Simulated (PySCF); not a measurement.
B$_{2}$Cl$_{4}$ (SMILES ClB(Cl)B(Cl)Cl)

Input

```
{"job": {"xc": "PBE0", "basis": "pcSseg-1", "solvent": "benzene", "kind": "nmr", "pop": true}, "charge": 0, "multiplicity": 1}
Cl     1.732974     1.474949    -0.137963
B      0.827590    -0.011918    -0.031180
Cl     1.693022    -1.525754     0.014203
B     -0.892741     0.014434     0.027780
Cl    -1.796585    -1.472936     0.139370
Cl    -1.759837     1.527228    -0.022360
```

Command:

```sh
OMP_NUM_THREADS=1 python ens_run.py task.json out
```

Geometry: PBE0-D3(BJ)/def2-SVP.

Level of theory: PBE0/pcSseg-1, SCF density, in a benzene solvent model, non-relativistic in PySCF 2.14.0.

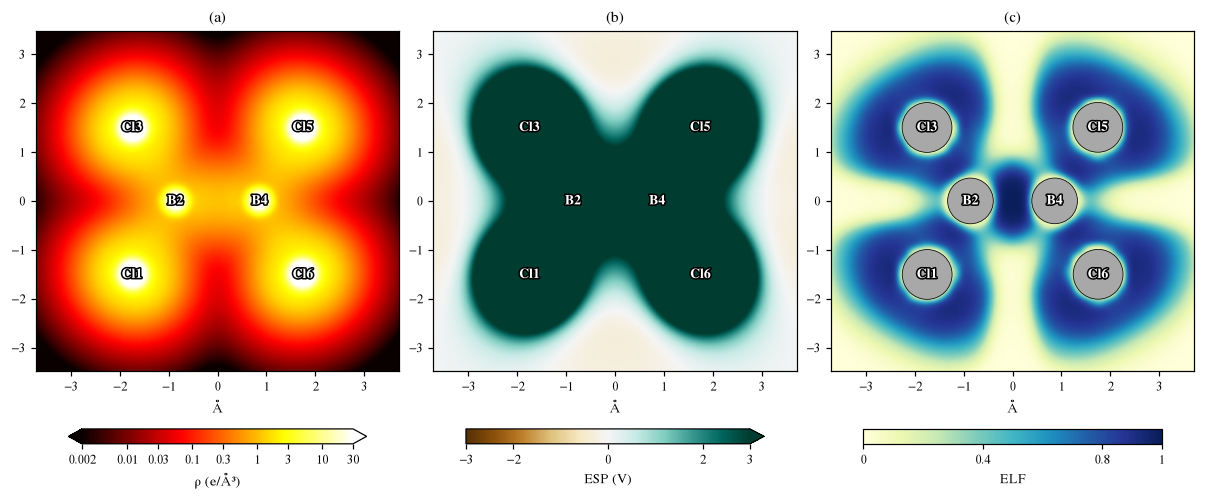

Figure 1. (a) electron density; (b) electrostatic potential; (c) ELF on the molecular plane. Grey discs cover the atomic cores in the ELF map.

What does the map show?

Answer.
- Atoms in the plane: Cl and B.
- B–B (1.72 Å): the density is about 1.1 e/Å³ at the midpoint; the ELF peaks at about 1 between the atoms; a shared electron pair.
- B–Cl (1.74 Å): ρ is about 1.4 e/Å³ halfway; the ELF peaks at about 0.90 between the atoms: a shared but strongly polarised pair.
- The ELF also peaks beside Cl1, Cl6, Cl5 and Cl3, away from the bonds: lone-pair regions.
- In this plane, outside the dense part of the molecule, the potential is most negative (−0.3 V) near Cl1, Cl3, Cl5 and Cl6.

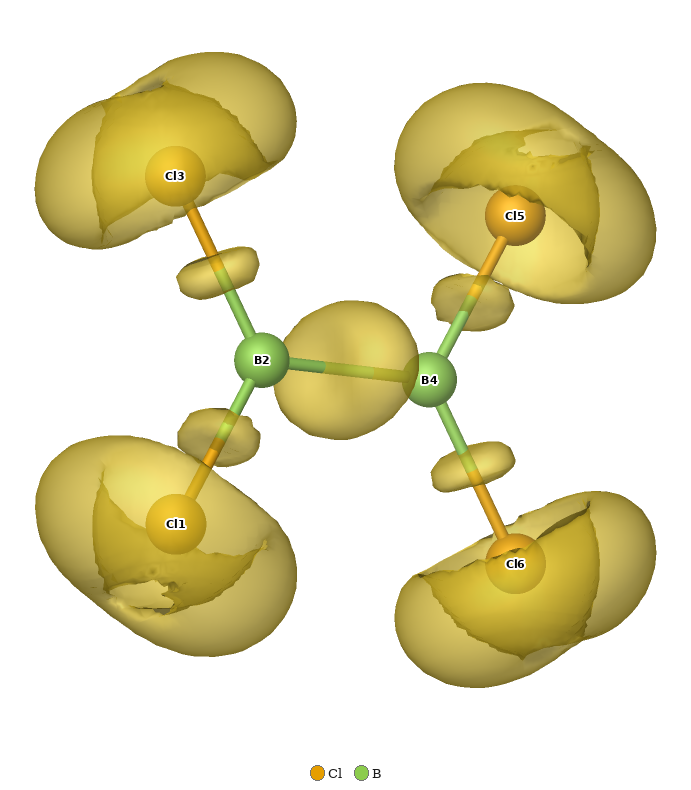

Figure 2. Isosurface of the ELF at 0.85 (yellow), seen at a tilt. Core shells and regions of very low density are left out.

Describe the localisation domains.

Answer. The ELF exceeds this value in one region between bonded B–B atoms (shared pairs), four regions between bonded B–Cl atoms (shared pairs) and four rings or bowls of non-bonding electrons around Cl.

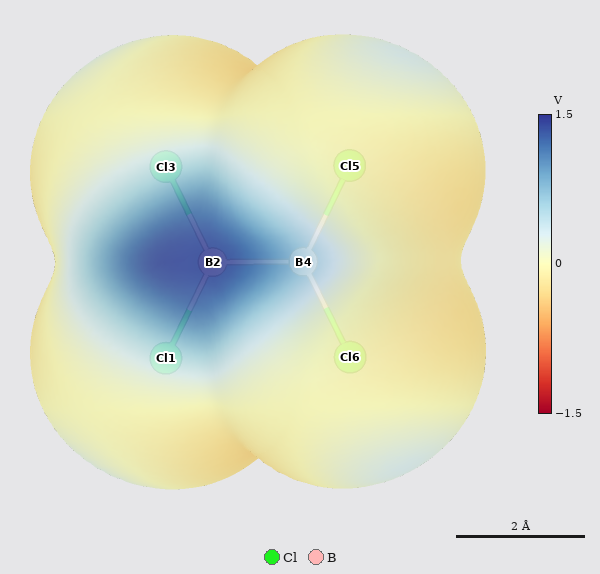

Figure 3. The molecular electrostatic potential painted on the density surface at 0.001 e/bohr³, seen at a tilt; the colour scale runs from red (negative) to blue (positive).

Describe the electrostatic potential map.

Answer. The most negative region (about −0.3 V) lies over Cl1, Cl3, Cl5 and Cl6, the most positive (about +1.4 V) over B2 and B4.

Timing: the PBE0/pcSseg-1 NMR shielding run behind this (6 atoms in its input) took 11 s on one thread of Arm Neoverse V1, with a peak memory of 0.72 GiB. The host was shared with other jobs, which can slow a run.
